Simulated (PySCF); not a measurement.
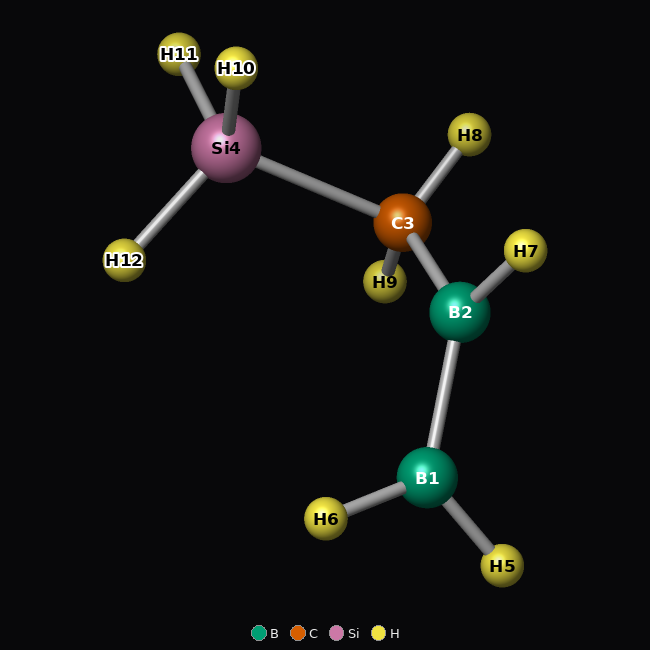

Computed geometry: GFN2-xTB optimisation. No frequency run is at hand to confirm it as a minimum. Properties computed with B3LYP/pcJ-1 indirect spin-spin coupling, non-relativistic, gas phase (PySCF 2.14.0). Isotopes: 11B, 13C, 1H, 29Si.

Give the spin–spin coupling constants of these pairs, with the number of bonds between them: B2/H7, B2/C3, C3/Si4, Si4/H12, Si4/H10, Si4/H11, B2/H8, B2/H5, B2/H6, B1/H8, B2/H11, B2/H10.

```csv
pair,bonds apart,J (Hz)
"B2, H7",1,115.6
"B2, C3",1,40.3
"C3, Si4",1,−27.9
"Si4, H12",1,−214.6
"Si4, H10",1,−212.6
"Si4, H11",1,−216.4
"B2, H8",2,−6.0
"B2, H5",2,5.1
"B2, H6",2,4.9
"B1, H8",3,5.9
"B2, H11",3,6.4
"B2, H10",3,1.4
```

The geometry is semi-empirical. Around B, Si such bond lengths and angles can be off by a tenth of an ångström or more and by several degrees, and values that hang on the shape move with them.

Cost: the B3LYP/pcJ-1 indirect spin-spin coupling run behind this (12 atoms in its input) needed 39 s of wall time on one thread of Arm Neoverse N1, with a peak memory of 0.79 GiB. The host was shared with other jobs, which can slow a run.
